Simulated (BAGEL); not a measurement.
# BSiH4Cl (SMILES [SiH3]BCl) at HF/6-31G(d) (density fitting with qzvpp-jkfit, spherical functions)

Aim: the electronic atomisation energy of BSiH4Cl at HF/6-31G* (density fitting with qzvpp-jkfit, spherical functions), from 5 runs. 

The calculation is run with BAGEL 1.2.2.

12 further runs of the same task are left out: 12 set aside as unsound or not needed.

## Step 1: The system as given

BSiH4Cl has 7 atoms, charge 0, and is taken as a singlet. As SMILES, `[SiH3]BCl`. The coordinates come from a GFN2-xTB relaxation.

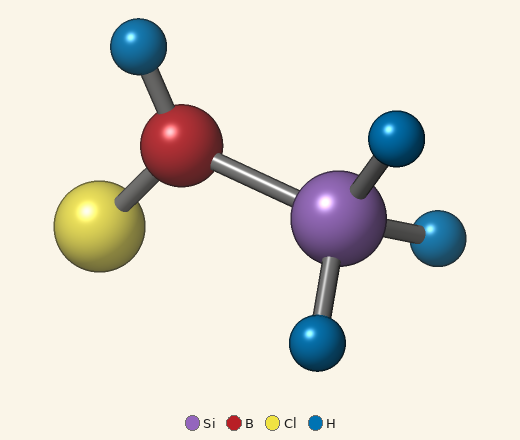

Viewed from a chosen angle; silicon purple, boron red, chlorine yellow, hydrogen blue.

## Step 2: A single-point energy at HF/6-31G(d) (density fitting with qzvpp-jkfit, spherical functions)

The input, hf.json:

```json
{ "bagel" : [

{
  "title" : "molecule",
  "basis" : "6-31gs.json",
  "df_basis" : "qzvpp-jkfit",
  "angstrom" : "true",
  "geometry" : [
    { "atom" : "Si", "xyz" : [      -0.613170,       0.476560,      -0.272370 ] },
    { "atom" : "B", "xyz" : [       0.860710,      -0.571180,       0.529800 ] },
    { "atom" : "Cl", "xyz" : [       1.555910,      -1.860250,      -0.325120 ] },
    { "atom" : "H", "xyz" : [      -1.798580,      -0.345720,      -0.552330 ] },
    { "atom" : "H", "xyz" : [      -0.238210,       1.089150,      -1.554060 ] },
    { "atom" : "H", "xyz" : [      -1.081290,       1.578010,       0.576980 ] },
    { "atom" : "H", "xyz" : [       1.314620,      -0.366560,       1.597100 ] }
  ]
},

{ "title" : "hf" },

{ "title" : "print", "file" : "orbitals.molden", "orbitals" : "true" }

]}
```

The basis set 6-31G* is read from a file made from the Basis Set Exchange's data (not shown).

Started as:

```console
$ BAGEL_NUM_THREADS=1 BAGEL hf.json > hf.out
```

The log of the run:

```text
* using 1 threads per process

  ===============================================================
  ===============================================================

  *** Geometry ***

  { "atom" : "Si", "xyz" : [     -1.158723,      0.900568,     -0.514705 ] },
  { "atom" : "B", "xyz" : [      1.626506,     -1.079374,      1.001177 ] },
  { "atom" : "Cl", "xyz" : [      2.940244,     -3.515363,     -0.614388 ] },
  { "atom" : "H", "xyz" : [     -3.398824,     -0.653316,     -1.043752 ] },
  { "atom" : "H", "xyz" : [     -0.450152,      2.058195,     -2.936748 ] },
  { "atom" : "H", "xyz" : [     -2.043342,      2.982007,      1.090334 ] },
  { "atom" : "H", "xyz" : [      2.484272,     -0.692698,      3.018082 ] },

  Number of auxiliary basis functions:      403

  Since a DF basis is specified, we compute 2- and 3-index integrals:
    o Being stored without compression. Storage requirement is 0.011 GB

  Number of basis functions:       58
  Number of electrons      :       40

    * METHOD: MOLECULE                             0.15

  *** RHF ***

  === Nuclear Repulsion ===
   119.2285578678

      * DIIS with orbital gradients will be used.

  === RHF iteration (6-31gs.json) ===
      0       -775.36569811          0.00983888           0.03
      1       -775.40949647          0.00311443           0.03
      2       -775.41385389          0.00111245           0.03
[... 8 lines of this table left out ...]
     11       -775.41450156          0.00000001           0.03
    * SCF iteration converged.

    * Permanent dipole moment:
           (   -0.024157,    -0.137556,    -0.251694) a.u.

    * METHOD: HF                                   0.47

    * METHOD: PRINT                                0.01

  ===============================================================
```

Wall time 0.95 s (1 thread of Intel Xeon Platinum 8488C (Sapphire Rapids), shared host); peak memory 0.08 GiB.

## Step 3: The B atom, same level

The input, input.json:

```json
{ "bagel": [

{
  "title": "molecule",
  "basis": "6-31gs.json",
  "df_basis": "qzvpp-jkfit",
  "angstrom": "true",
  "geometry": [
    { "atom": "B", "xyz": [    0.000000,    0.000000,    0.000000 ] }
  ]
},
{
  "title": "uhf",
  "charge": 0,
  "nopen": 1
},
{
  "title": "print",
  "file": "orbitals.molden",
  "orbitals": "true"
}

]}
```

The basis set 6-31G* is read from a file made from the Basis Set Exchange's data (not shown).

Started as:

```console
$ BAGEL_NUM_THREADS=1 BAGEL input.json > input.out
```

The log of the run:

```text
* using 1 threads per process

  ===============================================================
  ===============================================================

  *** Geometry ***

  { "atom" : "B", "xyz" : [      0.000000,      0.000000,      0.000000 ] },

  Number of auxiliary basis functions:       75

  Since a DF basis is specified, we compute 2- and 3-index integrals:
    o Being stored without compression. Storage requirement is 0.000 GB

  Number of basis functions:       14
  Number of electrons      :        5

    * METHOD: MOLECULE                             0.02

  *** Open-shell HF ***

  === Nuclear Repulsion ===
     0.0000000000

      * DIIS with orbital gradients will be used.

  === UHF iteration (6-31gs.json) ===
      0        -24.51186099          0.00975244           0.00
      1        -24.51999017          0.00446414           0.00
      2        -24.52154717          0.00204962           0.00
      3        -24.52196699          0.00003083           0.00
      4        -24.52197076          0.00001308           0.00
      5        -24.52197131          0.00000319           0.00
      6        -24.52197135          0.00000010           0.00
      7        -24.52197135          0.00000001           0.00
    * SCF iteration converged.

    * S^2 (UHF) is 0.7538

    * Permanent dipole moment:
           (   -0.000000,     0.000000,    -0.000000) a.u.

    * METHOD: UHF                                  0.02

    * METHOD: PRINT                                0.00

  ===============================================================
```

Run time: 0.38 s. Hardware: 1 thread of Intel Xeon Platinum 8488C (Sapphire Rapids), shared host; peak memory 0.08 GiB.

## Step 4: The Cl atom, same level

The input, calc.json:

```json
{ "bagel": [

{
  "title": "molecule",
  "basis": "6-31gs.json",
  "df_basis": "qzvpp-jkfit",
  "angstrom": true,
  "geometry": [
    { "atom": "Cl", "xyz": [       0.000000,       0.000000,       0.000000 ] }
  ]
},

{
  "title": "uhf",
  "nopen": 1
},

{
  "title": "print",
  "file": "orbitals.molden",
  "orbitals": true
}

]}
```

The basis set 6-31G* is read from a file made from the Basis Set Exchange's data (not shown).

Run the same way, it converges to -459.44651 Eh (log not shown).

## Step 5: The H atom

input.json, as its differences from that of step 3:

```diff
@@ -8,3 +8,3 @@
   "geometry": [
-    { "atom": "B", "xyz": [    0.000000,    0.000000,    0.000000 ] }
+    { "atom": "H", "xyz": [    0.000000,    0.000000,    0.000000 ] }
   ]
@@ -13,3 +13,2 @@
   "title": "uhf",
-  "charge": 0,
   "nopen": 1
```

The basis set 6-31G* is read from a file made from the Basis Set Exchange's data (not shown).

Run the same way, it converges to -0.49823 Eh (log not shown).

## Step 6: The Si atom

The input, job.json:

```json
{ "bagel": [

{
  "title": "molecule",
  "basis": "6-31gs.json",
  "df_basis": "qzvpp-jkfit",
  "angstrom": true,
  "geometry": [
    { "atom": "Si", "xyz": [    0.000000,    0.000000,    0.000000 ] }
  ]
},
{ "title": "uhf", "nopen": 2 },
{ "title": "print", "file": "orbitals.molden", "orbitals": true }

]}
```

The basis set 6-31G* is read from a file made from the Basis Set Exchange's data (not shown).

Run the same way, it converges to -288.83102 Eh (log not shown).

## Step 7: Summary of results

At HF/6-31G* (density fitting with qzvpp-jkfit, spherical functions):

| quantity | value |
| --- | --- |
| molecule: total energy | -775.41450 Eh |
| molecule: dipole moment | 0.73 D |
| molecule: HOMO energy | -11.09 eV |
| molecule: LUMO energy | 1.48 eV |
| molecule: HOMO–LUMO gap | 12.57 eV |
| B atom: total energy | -24.52197 Eh |
| B atom: dipole moment | 0.00 D |
| B atom: ⟨S²⟩ | 0.754 |
| Cl atom: total energy | -459.44651 Eh |
| Cl atom: dipole moment | 0.00 D |
| Cl atom: ⟨S²⟩ | 0.755 |
| H atom: total energy | -0.49823 Eh |
| H atom: dipole moment | 0.00 D |
| H atom: ⟨S²⟩ | 0.750 |
| Si atom: total energy | -288.83102 Eh |
| Si atom: dipole moment | 0.00 D |
| Si atom: ⟨S²⟩ | 2.006 |
| electronic atomisation energy | 16.927 eV |

What this shows: Taking the molecule apart into free atoms costs 16.93 eV (1633 kJ/mol), before zero-point energy and without spin-orbit coupling. Hartree–Fock lacks the correlation of the bonding pairs, which as a rule makes this value much too low; in minimal bases other errors can mask that.
